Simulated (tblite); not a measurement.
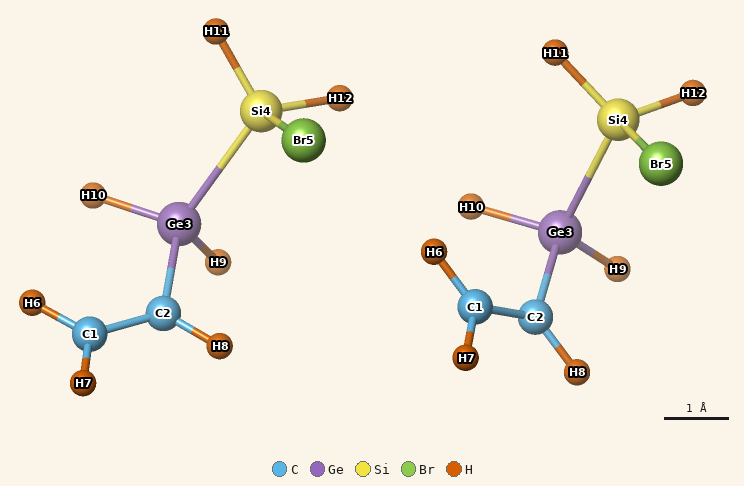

Two geometries of C2H7BrGeSi, drawn at one scale. One is the start of a relaxation, the other its converged end. Style: ball-and-stick. Shown from a free direction.

Method: GFN2-xTB geometry optimisation, gas phase (tblite 0.8.0). 

> Which geometry has the lower energy?

The left one is the relaxed one. After 117 geometry steps the energy has fallen by 6.76 kcal/mol. H6 moves most after the best rigid fit: 1.06 Å. Largest moves by element: H 1.06 Å, C 0.51 Å, Br 0.46 Å, Si 0.31 Å, Ge 0.31 Å. Near-neighbour distances that change, for instance: Si4–Br5 2.278 → 2.223 Å, Ge3–H10 1.559 → 1.507 Å, Ge3–Si4 2.312 → 2.339 Å, C1–H7 1.101 → 1.079 Å. Bond angles that change, for instance: H9–Ge3–H10 113.9° → 103.9°, C2–Ge3–Si4 105.7° → 114.2°, Ge3–Si4–H12 106.6° → 114.9°. Among other motions, groups turn about C2–Ge3 by about 40°. The run took 0.8 s on 1 thread of Arm Neoverse V1 (shared host).
